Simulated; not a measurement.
Geometry relaxation, with input and output: CH₇BFN (part 1 of 2)

The run: geometry relaxation of CH₇BFN. Method and program: RKS PBE-D4/def2-SVP.

The input holds or restrains some coordinates. It belongs to a series of runs on one base structure; here: pulled along the bonds that form and break, towards end B. Figures and captions count atoms from 1; the log counts them from 0 in places.

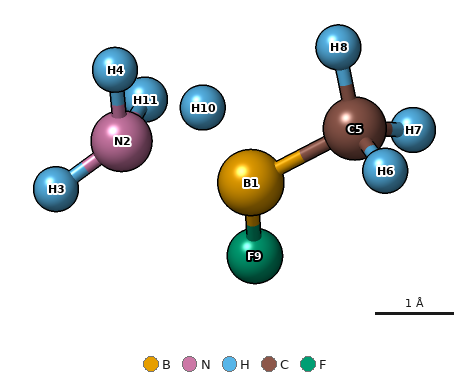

Fig. 1: The structure as given in the input (ball-and-stick view, seen at a tilt; atoms are numbered from 1 in the order of the input). Bond lengths as drawn: B–C 1.60 Å, B–F 1.32 Å, C–H 1.11 Å and H–N 1.06 to 1.28 Å.

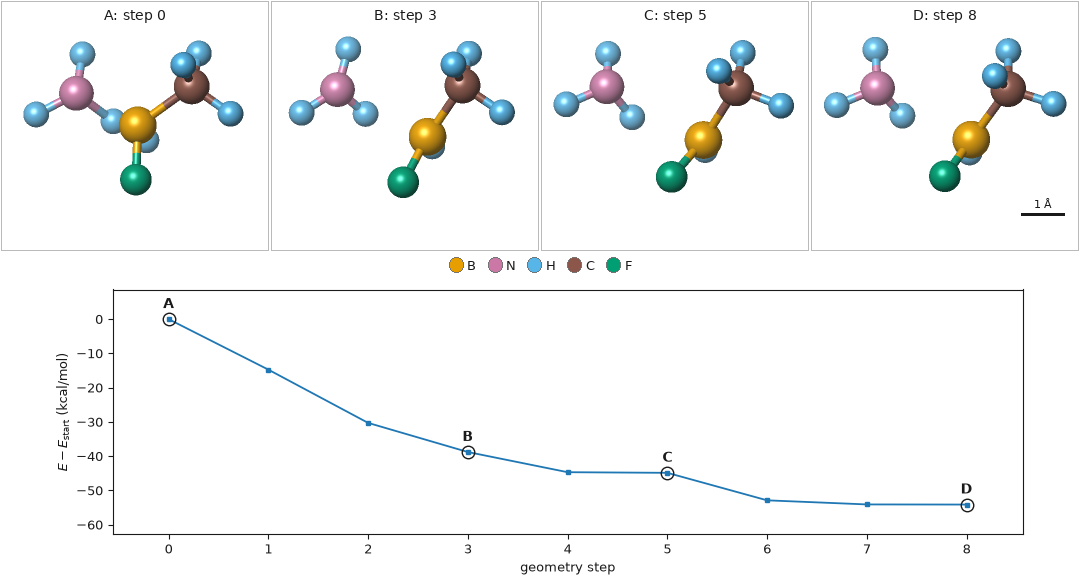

Fig. 2: Frames of the restrained relaxation (ball-and-stick view, seen at a tilt) above the curves, on which the letters mark them (the first geometry is step 0 here and step 1 in the log).

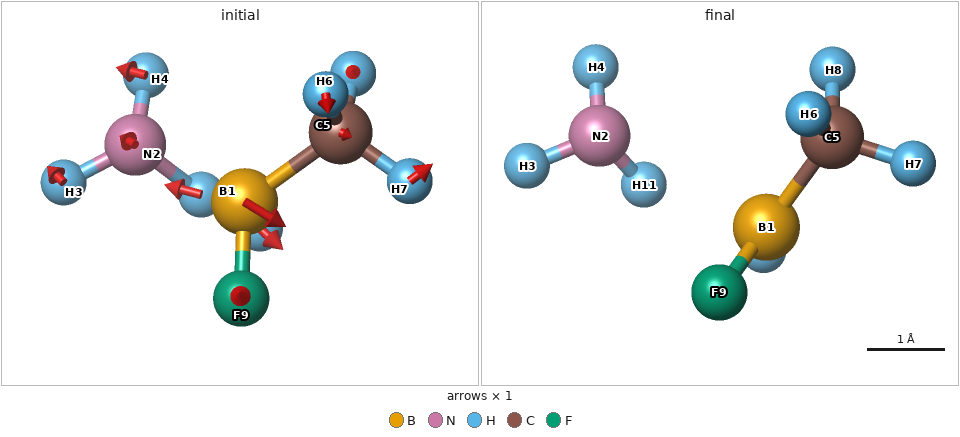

Fig. 3: Before (left) and after (right) the restrained relaxation, at one scale (ball-and-stick view, seen at a tilt). The red arrows give the displacements, at true length. The atom that moves furthest after the best rigid fit is B1 (0.65 Å). By element the largest moves are B 0.65 Å, H 0.53 Å, F 0.37 Å, N 0.34 Å, C 0.17 Å. Among the contacts that change: B1–H10 1.490 → 1.206 Å, N2–H11 1.283 → 1.044 Å, B1–C5 1.600 → 1.565 Å, N2–H3 1.060 → 1.027 Å. Among the angles that change: F9–B1–H10 92.8° → 115.5°, C5–B1–H10 105.4° → 123.8°, H3–N2–H4 120.0° → 107.4°. The energy falls by 54.1 kcal/mol in 8 geometry steps. The largest force component goes from 3.9 to 0.54 eV/Å. (Atoms are counted from 1 in the order of the input.)

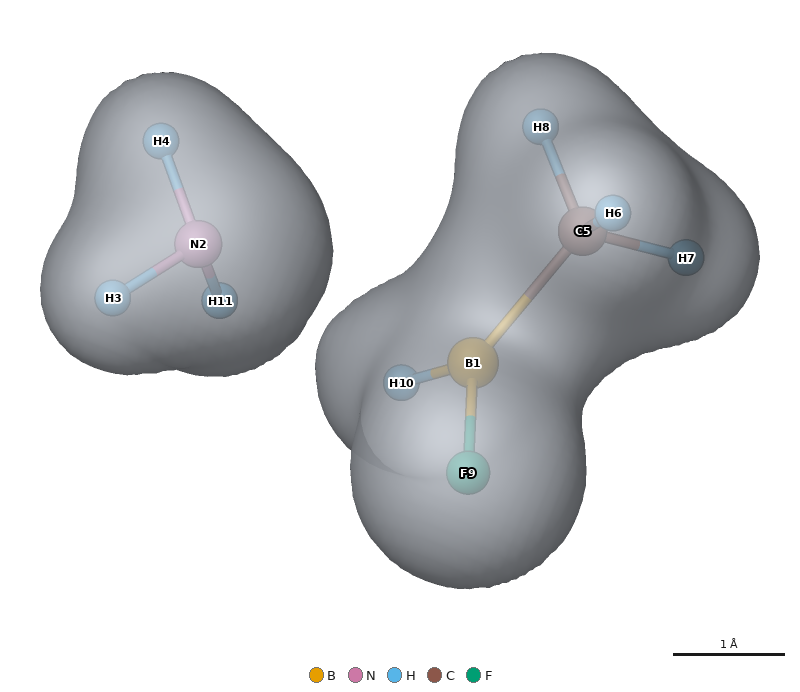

Fig. 4: Isosurface of the electron density at 0.15 e/Å³ (grey), seen at a tilt. At this value the surface falls into two separate pieces. It is pinched off along the B···N (2.74 Å) contacts. On the grid the lowest density along these lines, outside the cores, is 0.1 e/Å³ (B···N, 2.74 Å), 1.4 e/Å³ (B–F, 1.34 Å), 1.2 e/Å³ (C–B, 1.57 Å) and 2.2 e/Å³ (N–H, 1.03 Å).

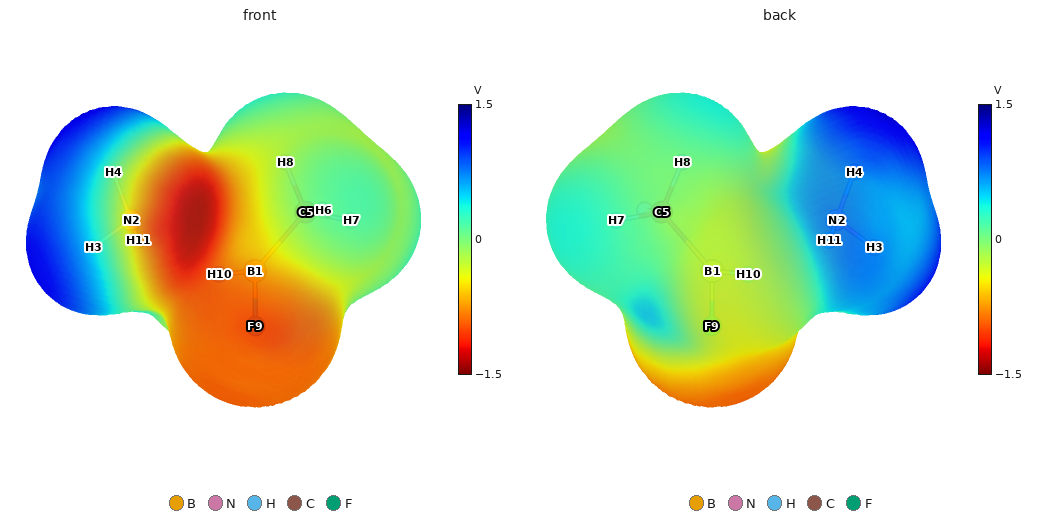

Fig. 5: The electrostatic potential painted on the density surface at 0.001 e/bohr³, seen face on and from behind; the colour scale runs from red (negative) to blue (positive).

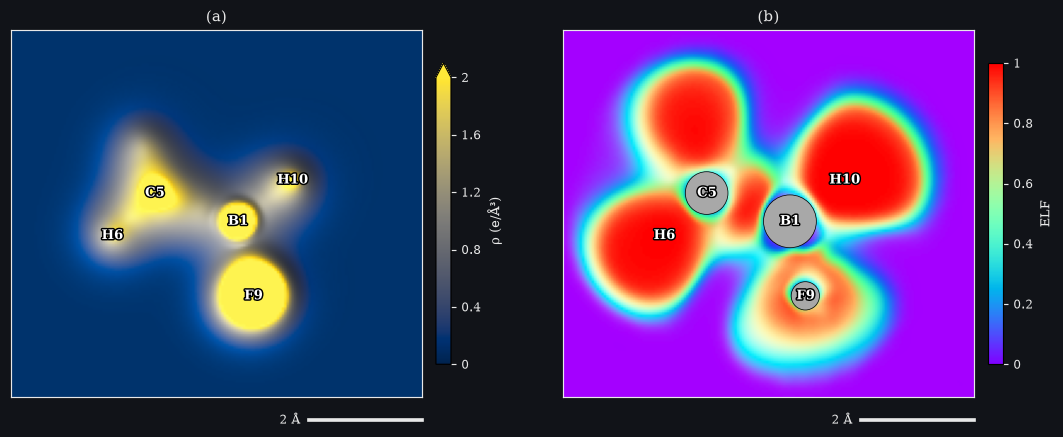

Fig. 6: (a) total electron density; (b) ELF on the plane of atoms F9, B1 and H10. Grey discs, where drawn, cover atomic cores. Atoms in the plane: B, C, H and F. B–F (1.34 Å): ρ is about 2 e/Å³ halfway; the ELF peaks at about 0.85 between the atoms, which marks a polar covalent bond. C–B (1.57 Å): ρ is about 1.4 e/Å³ halfway; the ELF peaks at about 1 between the atoms, which marks a shared electron pair.

The input that produced these results follows, with the program's output.

Input:
```yaml
crystal:
  periodic: [false, false, false]
  atoms:
    - { symbol: B, position_ang: [0.0, 0.0, 0.0] }
    - { symbol: "N", position_ang: [0.0, 0.0, 1.9] }
    - { symbol: H, position_ang: [-0.877, -0.2713, 2.43] }
    - { symbol: H, position_ang: [0.877, 0.2713, 2.43] }
    - { symbol: C, position_ang: [1.3856, 0.0, -0.8] }
    - { symbol: H, position_ang: [1.7152, -1.0462, -0.9702] }
    - { symbol: H, position_ang: [1.2491, 0.508, -1.7774] }
    - { symbol: H, position_ang: [2.1552, 0.5381, -0.2082] }
    - { symbol: F, position_ang: [-1.1431, 0.0, -0.66] }
    - { symbol: H, position_ang: [-0.1864, 1.4017, 0.4698] }
    - { symbol: H, position_ang: [-0.1534, 1.1538, 1.3606] }
basis:
  gaussian: { orbitals: def2-SVP }
hamiltonian:
  xc: pbe
  dispersion: d4
relax:
  f_tol: 0.15
  max_steps: 25
  restrain:
    - { distance: [0, 9], at: 1.19, k: 30.0 }
    - { distance: [10, 1], at: 1.06, k: 30.0 }
    - { distance: [0, 1], at: 2.75, k: 30.0 }
    - { distance: [10, 9], at: 1.86, k: 30.0 }
output:
  orbitals: {}
```

Run as:
```bash
dft run input.yaml --threads 2 --pin off --max-ram 3072MiB --backend cpu --events-out ev --progress --plain --runs-dir out
```

What the program printed:
```
The last accepted step is kept in [file] (removed where the run ends without a failure and the disk answers)
Engine: dft, aarch64-unknown-linux-gnu
Functional definition: PBE
  parameter kappa = 0.804
  parameter beta = 0.06672455060314922
  exchange = pbe_x(kappa = kappa, mu = beta*pi^2/3)
  correlation = pbe_c(beta = beta)
1038 factors; their error is unknown
mean field evaluation 1: about -6010.2002 eV, gradient 7.2e1 eV
mean field evaluation 2: about -5987.6575 eV, gradient 1.1e2 eV
mean field evaluation 4: about -6021.4191 eV, gradient 7.2e0 eV
mean field evaluation 8: about -6021.5331 eV, gradient 1.6e-1 eV
mean field evaluation 16: about -6021.4894 eV, gradient 2.2e-4 eV
mean field -6021.48938508 eV, -221.2856533898 hartree, gradient 1.9e-5 eV, S^2 0.000000; 0 other end points of the search recorded, 0 dependent functions left out
the calculation of the forces begins
reference -6021.48941876 eV, -221.2856546275 hartree; 17, 17 occupied and 74, 74 virtual orbitals, 1038 factors
relax step   1: F+E_penalty+E_count = -6021.63919958 eV  Δ(F+E_penalty+E_count) = +0.000e0 eV  max|allowed force component| = 3.915e0 eV/Å  E_restraint = 26.03954229 eV  max|allowed force component, restraints' pulls added| = 3.208e1 eV/Å  Δτ_max = 0.0000 Å  (29 SCF iters, accepted)
  distance B 0 - H 9 = 1.4900 Å
  distance H 10 - N 1 = 1.2829 Å
  distance B 0 - N 1 = 1.9000 Å
  distance H 10 - H 9 = 0.9252 Å
these checks for a lower state are left out or cut short: starts, cluster_reference, orbital_swaps, neighbouring_geometries, increment
1038 factors; their error is unknown
mean field -6022.13220230 eV, -221.3092764868 hartree, gradient 1.3e-5 eV, S^2 0.000000; 0 other end points of the search recorded, 0 dependent functions left out
the calculation of the forces begins
reference -6022.13223588 eV, -221.3092777208 hartree; 17, 17 occupied and 74, 74 virtual orbitals, 1038 factors
relax step   2: F+E_penalty+E_count = -6022.27820130 eV  Δ(F+E_penalty+E_count) = -6.390e-1 eV  max|allowed force component| = 4.807e0 eV/Å  E_restraint = 11.13487523 eV  max|allowed force component, restraints' pulls added| = 1.894e1 eV/Å  Δτ_max = 0.1949 Å  (35 SCF iters, accepted)
  distance B 0 - H 9 = 1.3822 Å
  distance H 10 - N 1 = 1.1863 Å
  distance B 0 - N 1 = 2.1454 Å
  distance H 10 - H 9 = 1.2909 Å
these checks for a lower state are left out or cut short: starts, cluster_reference, orbital_swaps, neighbouring_geometries, increment
1038 factors; their error is unknown
mean field evaluation 32: about -6022.8123 eV, gradient 4.6e-5 eV
mean field -6022.81232348 eV, -221.3342704792 hartree, gradient 8.6e-6 eV, S^2 0.000000; 0 other end points of the search recorded, 0 dependent functions left out
the calculation of the forces begins
reference -6022.81235692 eV, -221.3342717078 hartree; 17, 17 occupied and 74, 74 virtual orbitals, 1038 factors
relax step   3: F+E_penalty+E_count = -6022.95201797 eV  Δ(F+E_penalty+E_count) = -6.738e-1 eV  max|allowed force component| = 3.532e0 eV/Å  E_restraint = 2.86652423 eV  max|allowed force component, restraints' pulls added| = 8.510e0 eV/Å  Δτ_max = 0.1949 Å  (34 SCF iters, accepted)
  distance B 0 - H 9 = 1.2486 Å
  distance H 10 - N 1 = 1.0548 Å
  distance B 0 - N 1 = 2.3996 Å
  distance H 10 - H 9 = 1.6053 Å
these checks for a lower state are left out or cut short: starts, cluster_reference, orbital_swaps, neighbouring_geometries, increment
1038 factors; their error is unknown
mean field -6023.18574186 eV, -221.3479933513 hartree, gradient 2.4e-5 eV, S^2 0.000000; 0 other end points of the search recorded, 0 dependent functions left out
the calculation of the forces begins
reference -6023.18577621 eV, -221.3479946137 hartree; 17, 17 occupied and 74, 74 virtual orbitals, 1038 factors
relax step   4: F+E_penalty+E_count = -6023.32071129 eV  Δ(F+E_penalty+E_count) = -3.687e-1 eV  max|allowed force component| = 2.278e0 eV/Å  E_restraint = 0.24068356 eV  max|allowed force component, restraints' pulls added| = 2.142e0 eV/Å  Δτ_max = 0.1947 Å  (32 SCF iters, accepted)
  distance B 0 - H 9 = 1.1926 Å
  distance H 10 - N 1 = 1.0252 Å
  distance B 0 - N 1 = 2.6381 Å
  distance H 10 - H 9 = 1.8120 Å
these checks for a lower state are left out or cut short: starts, cluster_reference, orbital_swaps, neighbouring_geometries, increment
1038 factors; their error is unknown
mean field -6023.44252349 eV, -221.3574299021 hartree, gradient 7.7e-6 eV, S^2 0.000000; 0 other end points of the search recorded, 0 dependent functions left out
the calculation of the forces begins
reference -6023.44255782 eV, -221.3574311637 hartree; 17, 17 occupied and 74, 74 virtual orbitals, 1038 factors
relax step   5: F+E_penalty+E_count = -6023.57588625 eV  Δ(F+E_penalty+E_count) = -2.552e-1 eV  max|allowed force component| = 2.590e0 eV/Å  E_restraint = 0.05870379 eV  max|allowed force component, restraints' pulls added| = 1.472e0 eV/Å  Δτ_max = 0.2000 Å  (29 SCF iters, accepted)
  distance B 0 - H 9 = 1.2050 Å
  distance H 10 - N 1 = 1.0538 Å
  distance B 0 - N 1 = 2.6898 Å
  distance H 10 - H 9 = 1.8546 Å
these checks for a lower state are left out or cut short: starts, cluster_reference, orbital_swaps, neighbouring_geometries, increment
1038 factors; their error is unknown
mean field -6023.45161606 eV, -221.3577640481 hartree, gradient 5.9e-6 eV, S^2 0.000000; 0 other end points of the search recorded, 0 dependent functions left out
the calculation of the forces begins
reference -6023.45165093 eV, -221.3577653295 hartree; 17, 17 occupied and 74, 74 virtual orbitals, 1038 factors
```

The PBE-D4/def2-SVP relaxation behind this (11 atoms in its input) took 17 s of wall time on 2 threads of Arm Neoverse V1, with a peak memory of 0.15 GiB. The host was shared, and the program was a development build.
